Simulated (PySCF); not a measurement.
# C2H5GeN (SMILES [CH3][GeH2][C]#N) at 5 levels

Wanted: a comparison of 5 runs (HF/STO-3G, HF/pcseg-1, HF/def2-SVP, B3LYP/6-31G*, PBE0/def2-SVP) of C2H5GeN. 

The calculation is run with PySCF 2.14.0.

## 1. Starting point

C2H5GeN: 9 atoms, total charge 0, spin state singlet. As SMILES, `[CH3][GeH2][C]#N`. The shape is that of a PBE0-D4/def2-TZVP optimisation.

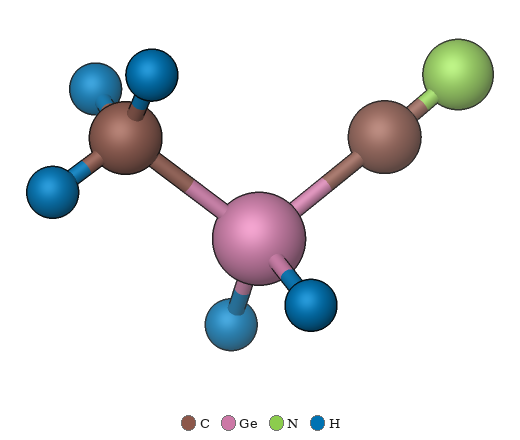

Viewed from a chosen angle; carbon brown, germanium pink, nitrogen green, hydrogen blue.

## 2. Energy and forces at HF/STO-3G (run 1)

mol.xyz

```xyz
9
C2H5GeN
C     -0.667500     0.845800    -0.737600
Ge    -0.133000    -0.346100     0.698500
C      1.588800    -1.087100     0.230300
N      2.614700    -1.513700    -0.072900
H      0.066900     1.642700    -0.853100
H     -1.638000     1.287200    -0.508500
H     -0.741000     0.292000    -1.673400
H     -1.073600    -1.544400     0.865400
H      0.071200     0.377200     2.034100
```

run.py

```python
# [CH3][GeH2][C]#N
import pyscf.grad
from pyscf import gto

mol = gto.M(
    atom='mol.xyz',
    basis='sto-3g',
    spin=0,
    verbose=3,
    max_memory=1860,
    charge=0,
)

calc0 = mol.RHF()
calc0.conv_tol = 1e-10
calc0.kernel()
if not calc0.converged:
    calc0 = calc0.newton().run(calc0.mo_coeff, calc0.mo_occ)

energy = calc0.e_tot
print(f'total energy: {energy:.8f} hartree')
grad = calc0.Gradients().kernel()
calc0.analyze()
```

Run with:

```
$ OMP_NUM_THREADS=1 python run.py
```

What it wrote:

```text
converged SCF energy = -2183.24078224912
total energy: -2183.24078225 hartree
--------------- RHF gradients ---------------
         x                y                z
0 C    -0.0027858441     0.0095510778    -0.0129129981
1 Ge    -0.0096888469     0.0170116923    -0.0185188231
2 C     0.0365608903    -0.0164052048    -0.0088468426
3 N    -0.0099773564     0.0045953141     0.0022229629
4 H     0.0066848351     0.0040339818     0.0015731215
5 H    -0.0068021054     0.0012266654     0.0046923185
6 H     0.0004569587    -0.0064016155    -0.0047759277
7 H    -0.0209589414    -0.0298656648     0.0042539185
8 H     0.0065104101     0.0162537536     0.0323122702
----------------------------------------------
**** MO energy ****
MO #1   energy= -400.608950333418  occ= 2
MO #2   energy= -50.4508368014971  occ= 2
MO #3   energy= -45.5150066535815  occ= 2
MO #4   energy= -45.5145035622892  occ= 2
MO #5   energy= -45.5143841968806  occ= 2
MO #6   energy= -15.3228557840392  occ= 2
MO #7   energy= -11.0262169319255  occ= 2
MO #8   energy= -10.9904244112685  occ= 2
MO #9   energy= -6.52951105251827  occ= 2
MO #10  energy= -4.57159688091661  occ= 2
MO #11  energy= -4.57025306935587  occ= 2
MO #12  energy= -4.57000519836312  occ= 2
MO #13  energy= -1.13756345903044  occ= 2
MO #14  energy= -0.923922133348314 occ= 2
MO #15  energy= -0.727660965044744 occ= 2
MO #16  energy= -0.712062727544366 occ= 2
MO #17  energy= -0.711831020423608 occ= 2
MO #18  energy= -0.70994773992931  occ= 2
MO #19  energy= -0.709257002504905 occ= 2
MO #20  energy= -0.693355409776409 occ= 2
MO #21  energy= -0.558719031111661 occ= 2
MO #22  energy= -0.547963886625128 occ= 2
MO #23  energy= -0.516444315441704 occ= 2
MO #24  energy= -0.451186264672641 occ= 2
MO #25  energy= -0.43609834485159  occ= 2
MO #26  energy= -0.420149581613456 occ= 2
MO #27  energy= -0.388159024602351 occ= 2
MO #28  energy= -0.382909486743684 occ= 2
MO #29  energy= 0.354967614222227  occ= 0
MO #30  energy= 0.358420253769562  occ= 0
MO #31  energy= 0.41745725966164   occ= 0
MO #32  energy= 0.455540215260086  occ= 0
MO #33  energy= 0.54140438082441   occ= 0
MO #34  energy= 0.553909982351051  occ= 0
MO #35  energy= 0.706554511681417  occ= 0
MO #36  energy= 0.719342260403591  occ= 0
MO #37  energy= 0.729944651871253  occ= 0
MO #38  energy= 1.26924611709102   occ= 0
 ** Mulliken atomic charges  **
charge of    0C =     -0.23433
charge of    1Ge =      0.61265
charge of    2C =     -0.16262
charge of    3N =     -0.13857
charge of    4H =      0.04294
charge of    5H =      0.04021
charge of    6H =      0.04292
charge of    7H =     -0.10160
charge of    8H =     -0.10160
Dipole moment(X, Y, Z, Debye): -3.34190,  1.55433,  0.71740
```

It took 8.2 s on 1 thread of Intel Xeon at 2.50GHz (Skylake/Cascade Lake), shared host; peak memory 0.12 GiB.

## 3. Energy and forces at HF/pcseg-1 (run 2)

input.py

```python
# [CH3][GeH2][C]#N
import pyscf.grad
from pyscf import gto, scf

system = gto.Mole()
system.atom = [
    ('C', (-0.667500, 0.845800, -0.737600)),
    ('Ge', (-0.133000, -0.346100, 0.698500)),
    ('C', (1.588800, -1.087100, 0.230300)),
    ('N', (2.614700, -1.513700, -0.072900)),
    ('H', (0.066900, 1.642700, -0.853100)),
    ('H', (-1.638000, 1.287200, -0.508500)),
    ('H', (-0.741000, 0.292000, -1.673400)),
    ('H', (-1.073600, -1.544400, 0.865400)),
    ('H', (0.071200, 0.377200, 2.034100)),
]
system.spin = 0
system.verbose = 3
system.basis = 'pcseg-1'
system.max_memory = 1860
system.charge = 0
system.build()

mf = scf.RHF(system)
mf.conv_tol = 1e-10
mf.kernel()
if not mf.converged:
    mf = mf.newton().run(mf.mo_coeff, mf.mo_occ)

e_final = mf.e_tot
print('E(%s) = %.9f' % ('HF', e_final))
grad = mf.Gradients().kernel()
dip = mf.dip_moment()
pop, q = mf.mulliken_pop()
```

Run with:

```
$ OMP_NUM_THREADS=1 python input.py
```

What it wrote:

```text
converged SCF energy = -2208.14982367979
E(HF) = -2208.149823680
--------------- RHF gradients ---------------
         x                y                z
0 C     0.0013459482    -0.0032313403     0.0040414190
1 Ge     0.0087460233    -0.0001289519    -0.0083949485
2 C    -0.0493939228     0.0205742801     0.0145400312
3 N     0.0410154175    -0.0169719729    -0.0122540847
4 H     0.0029495572     0.0022174562     0.0002469616
5 H    -0.0032107227     0.0010020410     0.0015255064
6 H     0.0000830094    -0.0025868227    -0.0026794017
7 H    -0.0019715877    -0.0024643460     0.0002486958
8 H     0.0004362776     0.0015896564     0.0027258208
----------------------------------------------
Dipole moment(X, Y, Z, Debye): -4.03440,  2.10613,  0.48823
 ** Mulliken pop  **
pop of  0 C 1s            1.99600
pop of  0 C 2s            0.68904
pop of  0 C 3s            0.50548
pop of  0 C 2px           0.69818
pop of  0 C 2py           0.69465
pop of  0 C 2pz           0.69093
pop of  0 C 3px           0.37938
pop of  0 C 3py           0.39826
pop of  0 C 3pz           0.40589
pop of  0 C 3dxy          0.00789
pop of  0 C 3dyz          0.00655
pop of  0 C 3dz^2         0.00557
pop of  0 C 3dxz          0.00174
pop of  0 C 3dx2-y2       0.00306
pop of  1 Ge 1s           1.99993
pop of  1 Ge 2s           2.00115
pop of  1 Ge 3s           2.00060
pop of  1 Ge 4s           0.85043
pop of  1 Ge 5s           0.24453
pop of  1 Ge 2px          1.99959
pop of  1 Ge 2py          1.99961
pop of  1 Ge 2pz          1.99962
pop of  1 Ge 3px          1.99398
pop of  1 Ge 3py          1.99479
pop of  1 Ge 3pz          1.99492
pop of  1 Ge 4px          0.37798
pop of  1 Ge 4py          0.45083
pop of  1 Ge 4pz          0.46241
pop of  1 Ge 5px          0.23110
pop of  1 Ge 5py          0.33863
pop of  1 Ge 5pz          0.32921
pop of  1 Ge 3dxy         2.00444
pop of  1 Ge 3dyz         2.00458
pop of  1 Ge 3dz^2        2.00456
pop of  1 Ge 3dxz         2.00480
pop of  1 Ge 3dx2-y2      2.00463
pop of  1 Ge 4dxy         0.07272
pop of  1 Ge 4dyz         0.06243
pop of  1 Ge 4dz^2        0.06853
pop of  1 Ge 4dxz         0.02293
pop of  1 Ge 4dx2-y2      0.02973
pop of  2 C 1s            1.99668
pop of  2 C 2s            0.76611
pop of  2 C 3s            0.54608
pop of  2 C 2px           0.78015
pop of  2 C 2py           0.59893
pop of  2 C 2pz           0.57877
pop of  2 C 3px           0.22478
pop of  2 C 3py           0.32482
pop of  2 C 3pz           0.33415
pop of  2 C 3dxy          0.01259
pop of  2 C 3dyz          0.00313
pop of  2 C 3dz^2         0.00537
pop of  2 C 3dxz          0.01237
pop of  2 C 3dx2-y2       0.01230
pop of  3 N 1s            1.99693
pop of  3 N 2s            0.89352
pop of  3 N 3s            0.82944
pop of  3 N 2px           0.89272
pop of  3 N 2py           0.66378
pop of  3 N 2pz           0.63927
pop of  3 N 3px           0.40664
pop of  3 N 3py           0.43329
pop of  3 N 3pz           0.43702
pop of  3 N 3dxy          0.01156
pop of  3 N 3dyz          0.00286
pop of  3 N 3dz^2         0.00488
pop of  3 N 3dxz          0.01167
pop of  3 N 3dx2-y2       0.01160
pop of  4 H 1s            0.76426
pop of  4 H 2s            0.07145
pop of  4 H 2px           0.00820
pop of  4 H 2py           0.00950
pop of  4 H 2pz           0.00335
pop of  5 H 1s            0.76645
pop of  5 H 2s            0.07838
pop of  5 H 2px           0.01215
pop of  5 H 2py           0.00511
pop of  5 H 2pz           0.00370
pop of  6 H 1s            0.76425
pop of  6 H 2s            0.07146
pop of  6 H 2px           0.00288
pop of  6 H 2py           0.00603
pop of  6 H 2pz           0.01213
pop of  7 H 1s            0.74650
pop of  7 H 2s            0.22395
pop of  7 H 2px           0.00292
pop of  7 H 2py           0.00489
pop of  7 H 2pz           0.00075
pop of  8 H 1s            0.74647
pop of  8 H 2s            0.22396
pop of  8 H 2px           0.00062
pop of  8 H 2py           0.00208
pop of  8 H 2pz           0.00586
 ** Mulliken atomic charges  **
charge of    0C =     -0.48263
charge of    1Ge =      0.45134
charge of    2C =     -0.19623
charge of    3N =     -0.23519
charge of    4H =      0.14325
charge of    5H =      0.13421
charge of    6H =      0.14325
charge of    7H =      0.02099
charge of    8H =      0.02101
```

Wall time 47 s (1 thread of Intel Xeon at 2.50GHz (Skylake/Cascade Lake), shared host); peak memory 0.2 GiB.

Runs 3 to 4 aren't shown in full; the table further down has their settings and results.

## 4. Energy and gradient at PBE0/def2-SVP (run 5)

input.xyz

```xyz
9

C     -0.667500     0.845800    -0.737600
Ge    -0.133000    -0.346100     0.698500
C      1.588800    -1.087100     0.230300
N      2.614700    -1.513700    -0.072900
H      0.066900     1.642700    -0.853100
H     -1.638000     1.287200    -0.508500
H     -0.741000     0.292000    -1.673400
H     -1.073600    -1.544400     0.865400
H      0.071200     0.377200     2.034100
```

job.py

```python
import pyscf.grad
from pyscf import gto, dft

mol = gto.M(
    atom='input.xyz',
    basis='def2-svp',
    max_memory=1860,
    verbose=4,
)

calc0 = dft.RKS(mol)
calc0.xc = 'pbe0'
calc0.conv_tol = 1e-10
calc0.grids.level = 5
calc0.kernel()
if not calc0.converged:
    calc0 = calc0.newton().run(calc0.mo_coeff, calc0.mo_occ)

energy = calc0.e_tot
print('Final energy', energy)
grad = calc0.Gradients().kernel()
calc0.analyze()
```

Run with:

```
$ OMP_NUM_THREADS=1 python job.py
```

What it wrote:

```text
PySCF version 2.14.0

[... 95 lines left out ...]
Two-electron Coulomb Energy =         1197.797747019969393
[... 11 lines left out ...]
MO #9   energy= -6.31249092037142  occ= 2
[... 9 lines left out ...]
MO #19  energy= -0.740862220622724 occ= 2
[... 9 lines left out ...]
MO #29  energy= 0.00072504764299719 occ= 0
[... 9 lines left out ...]
MO #39  energy= 0.282072697772674  occ= 0
[... 9 lines left out ...]
MO #49  energy= 0.565337335040525  occ= 0
[... 9 lines left out ...]
MO #59  energy= 0.852451350967022  occ= 0
[... 9 lines left out ...]
MO #69  energy= 1.54560003572707   occ= 0
[... 9 lines left out ...]
MO #79  energy= 1.88274766678506   occ= 0
[... 9 lines left out ...]
MO #89  energy= 2.53904878713507   occ= 0
[... 9 lines left out ...]
MO #99  energy= 3.35427344140818   occ= 0
[... 72 lines left out ...]
pop of  3 N 3dyz          0.00063
pop of  3 N 3dz^2         0.00168
pop of  3 N 3dxz          0.00286
pop of  3 N 3dx2-y2       0.00372
pop of  4 H 1s            0.86418
pop of  4 H 2s            0.00812
pop of  4 H 2px           0.00048
pop of  4 H 2py           0.00066
pop of  4 H 2pz           0.00012
pop of  5 H 1s            0.86829
pop of  5 H 2s            0.00758
pop of  5 H 2px           0.00087
pop of  5 H 2py           0.00029
pop of  5 H 2pz           0.00013
pop of  6 H 1s            0.86420
pop of  6 H 2s            0.00812
pop of  6 H 2px           0.00004
pop of  6 H 2py           0.00029
pop of  6 H 2pz           0.00093
pop of  7 H 1s            1.04341
pop of  7 H 2s            0.00378
pop of  7 H 2px           0.00104
pop of  7 H 2py           0.00173
pop of  7 H 2pz           0.00007
pop of  8 H 1s            1.04342
pop of  8 H 2s            0.00378
pop of  8 H 2px           0.00011
pop of  8 H 2py           0.00064
pop of  8 H 2pz           0.00209
 ** Mulliken atomic charges  **
charge of    0C =     -0.49818
charge of    1Ge =      0.51812
charge of    2C =     -0.11918
charge of    3N =     -0.17639
charge of    4H =      0.12644
charge of    5H =      0.12285
charge of    6H =      0.12641
charge of    7H =     -0.05003
charge of    8H =     -0.05003
Dipole moment(X, Y, Z, Debye): -3.61888,  1.98171,  0.28591
```

It took 2 min on 1 thread of Intel Xeon at 2.50GHz (Skylake/Cascade Lake), shared host; peak memory 0.97 GiB.

## 5. All runs side by side

```
run                               level  Cartesian functions  integration grid   energy (Eh)  dipole moment (D)  HOMO energy (eV)  LUMO energy (eV)  wall time
  1                           HF/STO-3G                   no                 –  -2183.240782               3.75            -10.42              9.66      8.2 s
  2                          HF/pcseg-1                   no                 –  -2208.149824               4.58            -12.38              3.15       47 s
  3                         HF/def2-SVP                   no                 –  -2208.097707               4.35            -12.34              3.32       38 s
  4  B3LYP/6-31G* (Cartesian functions)                  yes                 5  -2210.727192               4.20             -8.84             -0.09    1.8 min
  5                       PBE0/def2-SVP                   no                 5  -2210.174461               4.14             -9.29              0.02      2 min
```

## 6. Outcome

| quantity | value |
| --- | --- |
| run 5: total energy | -2210.17446 Eh |
| run 5: dipole moment | 4.14 D |
| run 5: HOMO energy | -9.29 eV |
| run 5: LUMO energy | 0.02 eV |
| run 5: HOMO–LUMO gap | 9.31 eV |
| run 5: largest force on an atom | 1.034 eV/Å |

In words: The dipole moment (its size) runs from 3.75 D (HF/STO-3G) to 4.58 D (HF/pcseg-1). The HOMO–LUMO gap runs from 8.74 eV (B3LYP/6-31G*) to 20.08 eV (HF/STO-3G). The two ends differ in method and basis. Totals of different functionals can't be ranked against each other. In run 1 the basis is minimal, so the values are rough. All runs together took 5.4 min, the longest 2 min.
